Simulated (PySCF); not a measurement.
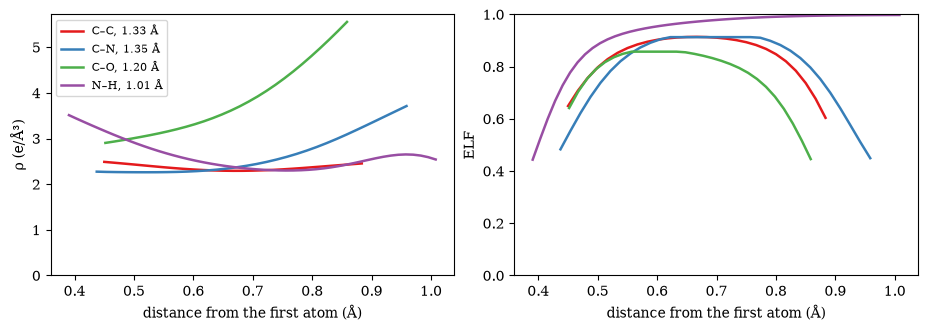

The picture shows: C$_{6}$H$_{9}$NO (SMILES CC1=C[C@H](NC=O)C1). Total electron density and ELF along straight lines between neighbouring atoms. The curves leave out the atomic cores.

Geometry: GFN2-xTB.

Computed with PBE0/pcSseg-1, SCF density, gas phase, non-relativistic (PySCF).

Input file:

```
{"job": {"kind": "nmr", "xc": "PBE0", "basis": "pcSseg-1"}, "charge": 0, "multiplicity": 1}
C      2.784443    -0.301081     0.104530
C      1.305374    -0.251293     0.081479
C      0.369855     0.006859    -0.832825
C     -0.780028    -0.269702     0.104790
N     -1.680980     0.822756     0.363564
C     -3.018605     0.679128     0.381712
O     -3.615674    -0.350861     0.196670
C      0.312110    -0.534175     1.184462
H      3.119806    -1.308163     0.352222
H      3.172484     0.372406     0.868859
H      3.195235    -0.018859    -0.861846
H      0.384996     0.293263    -1.867670
H     -1.396610    -1.137378    -0.138745
H     -1.267005     1.728964     0.515002
H     -3.531363     1.637568     0.592325
H      0.311645     0.185353     2.001760
H      0.327320    -1.542757     1.593262
```

Run with:

```sh
OMP_NUM_THREADS=1 python probes_run.py task.json out
```

What can be read from the curves?

Answer. C–C (1.33 Å): the density is about 2.3 e/Å³ at the midpoint; the ELF peaks at about 0.90 between the atoms: a multiple bond.
C–N (1.35 Å): ρ at the midpoint is about 2.4 e/Å³; the ELF peaks at about 0.90 between the atoms, as expected for a covalent bond.
C–O (1.20 Å): ρ at the midpoint is about 3.3 e/Å³; the ELF peaks at about 0.85 between the atoms: a short, multiple covalent bond.
N–H (1.01 Å): ρ is about 2.9 e/Å³ halfway; the ELF climbs to about 1 towards the hydrogen, as it does in any bond to H: an ordinary covalent bond to hydrogen.

The PBE0/pcSseg-1 NMR shielding run behind this (17 atoms in its input) took 29 s of wall time on one thread of Intel Xeon Platinum 8488C, with a peak memory of 0.82 GiB. The host was shared with other jobs, which can slow a run.
